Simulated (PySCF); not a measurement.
**C2H9AsGaNO (SMILES CC(=O)[NH][GaH2-][AsH3+]): density, localisation and related maps**

Input

```
{"job": {"kind": "uv", "xc": "wB97X-D", "basis": "def2-SVPD", "ip": true, "dynamic": false}, "charge": 0, "multiplicity": 1}
C     -2.535401     0.437624     0.356295
C     -1.057278     0.259068     0.081479
O     -0.298233     1.229912     0.169933
N     -0.635246    -0.977062    -0.227277
Ga     1.195692    -1.460461    -0.618928
As     2.244609     0.743423     0.096614
H     -3.150829    -0.057779    -0.409253
H     -2.769905     1.507935     0.383947
H     -2.788617    -0.005479     1.332280
H     -1.363624    -1.682555    -0.242418
H      1.534226    -1.490296    -2.154671
H      1.762427    -2.519206     0.396518
H      2.014641     1.307378     1.467982
H      3.771860     0.736084     0.128927
H      2.060592     1.954039    -0.768483
```

Run with:

```sh
OMP_NUM_THREADS=1 python probes_run.py task.json out
```

Geometry: PBE0-D3(BJ)/def2-SVP.

Level of theory: PySCF 2.14.0, wB97X-D/def2-SVPD, SCF density, gas phase.

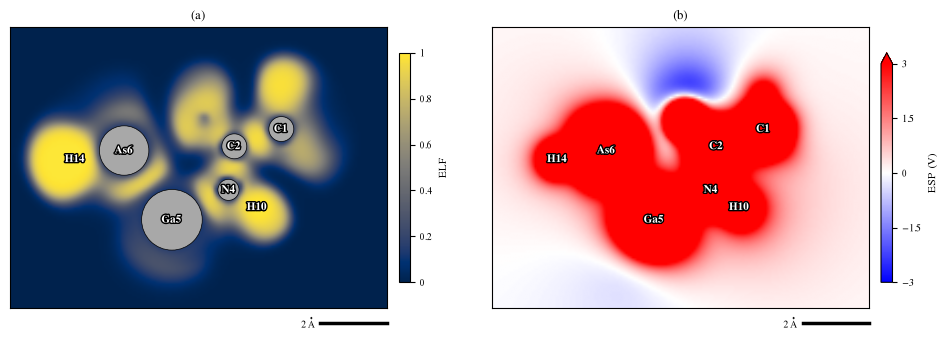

Figure 1. (a) ELF; (b) electrostatic potential on the plane of atoms N4, Ga5 and As6. Grey discs cover the atomic cores in the ELF map.

**Interpret the plot.**

- The plane passes through C, N, Ga, As and H nuclei.
- C–N (1.34 Å): the ELF peaks at about 0.90 between the atoms; a covalent bond.
- C–C (1.51 Å): the ELF peaks at about 0.95 between the atoms; a shared electron pair.
- Ga–N (1.93 Å): the ELF peaks at about 0.90 in the valence shell of N, 0.6 Å from its nucleus, and is about 0.35 at the midpoint.
- Ga–As (2.54 Å): the ELF peaks at about 0.90 between the atoms (a shared electron pair).
- N–H (1.01 Å): the ELF climbs to about 1 towards the hydrogen, as it does in any bond to H: a covalent bond by its length.
- The ELF also peaks beside O3, away from the bonds: lone-pair regions.
- In this plane, outside the dense part of the molecule, the potential is most negative (−2.2 V) near O3, which lies off the plane.

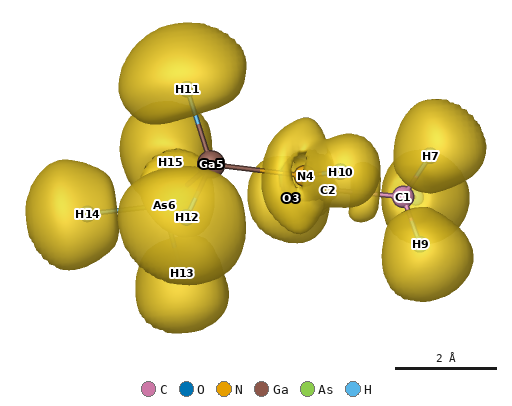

Figure 2. Isosurface of the electron localisation function at 0.75 (yellow), seen from one side. Core shells and regions of very low density are left out.

**Where are the electrons localised?**

The surface consists of one region between bonded As–Ga atoms (shared pairs), one region between bonded C–C atoms (shared pairs), eight regions around hydrogen nuclei, one region on O in which the atom's valence shell and bonds are merged and one joined region spread over several atoms (H, N), in which their bonds and any lone pairs are merged.


C–O (1.24 Å): the ELF peaks at about 0.85 between the atoms, as expected for a short, strongly polar bond.

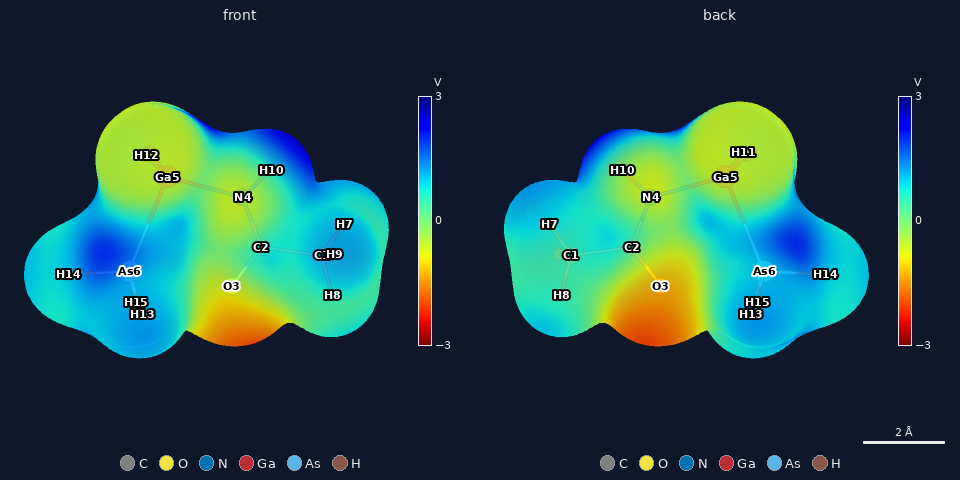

Figure 3. The molecular electrostatic potential painted on the density surface at 0.004 e/bohr³, seen from the front and from behind; the colour scale runs from red (negative) to blue (positive).

**Where is the surface potential most negative and most positive?**

The most negative region (about −2.0 V) lies over O3, the most positive (about +2.4 V) over Ga5 and H10. O3 is a likely acceptor of a hydrogen bond.

**What dipole moment does the calculation give?**

Its dipole moment is 0.93 D.

Cost: the TDDFT wB97X-D/def2-SVPD run behind this (15 atoms in its input) took 4.3 min of wall time on one thread of Intel Xeon at 2.8 GHz, with a peak memory of 1.1 GiB. The host was shared with other jobs.
